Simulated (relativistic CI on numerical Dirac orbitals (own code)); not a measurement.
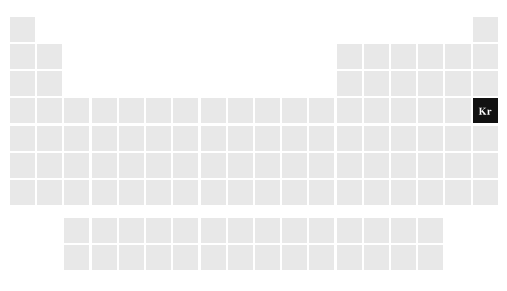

*The place of krypton in the periodic table.*

## Run report: Kr³⁺, relativistic CI calculation

System: Kr³⁺.
Method: Dirac-Coulomb-Breit CI, KLI orbitals optimised for each configuration, model QED (radiative potential, 1s self-energy scaled to tabulated hydrogen-like ionisation energies), numerical settings as typed (relativistic CI on numerical Dirac orbitals, in-house).

**What the run reported**

| quantity | value |
| --- | --- |
| outcome | not converged |
| hardware | 1 CPU thread, shared host |

**What went wrong**

One thing in this input was made wrong on purpose: iterations. The run did not meet its convergence test, so its last values are not results. Limits: SCF of 1s2 2s2 2p6 3s2 3p6 3d10 4s2 4p3 did not converge.

**Input**
```
atom Kr  Z=36  charge=3  electrons=33
nucleus A=84  rms_radius_fm=4.1884
hamiltonian dirac-coulomb  breit=on  qed=on  c_scale=1
orbitals kli  potential=per-configuration
slater_scale 1
correlation none
mixing on
grid step=0.0125 r_max=37.3
scf mixing=0.4 start=green max_iterations=4 tolerance=2e-08 node_fill=0.05
configurations
  [Ar] 3d10 4s2 4p3
end
```

Launched within a batch (the task file carries these settings):
```bash
python <driver script> task.json out
```

The program writes its results to a structured record and prints no log; tables and figures of this report are taken from that record.
